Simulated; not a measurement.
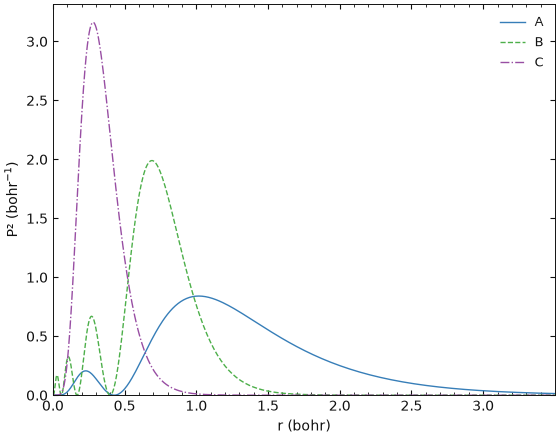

Np³⁺ (Z = 93, 90 electrons) in the configuration [Rn] 5f4. All numbers are computed, not measured: scalar-relativistic Kohn-Sham, PBEsol, spin-unpolarised, spherical densities, finite nucleus (the in-house radial solver).

```
Z 93
configuration [Rn] 5f4 7s0 6d0
relativity scalar-relativistic
functional pbe_sol,pbe_sol
spin unpolarised
nucleus finite rms 5.7436 fm
c 137.035999084
```

The plot shows the radial probability densities P² of 4f, 5f and 5p.

> Which curve belongs to which orbital?

A is 5f; B is 5p; C is 4f. 4f: outer maximum at 0.280 bohr, ⟨r⟩ = 0.347 bohr, 0 nodes, eigenvalue −419.9 eV; 5p: outer maximum at 0.690 bohr, ⟨r⟩ = 0.735 bohr, 3 nodes, eigenvalue −240.3 eV; 5f: outer maximum at 1.02 bohr, ⟨r⟩ = 1.35 bohr, 1 node, eigenvalue −27.1 eV.

The run behind this took 0.31 s on one thread (processor not recorded).
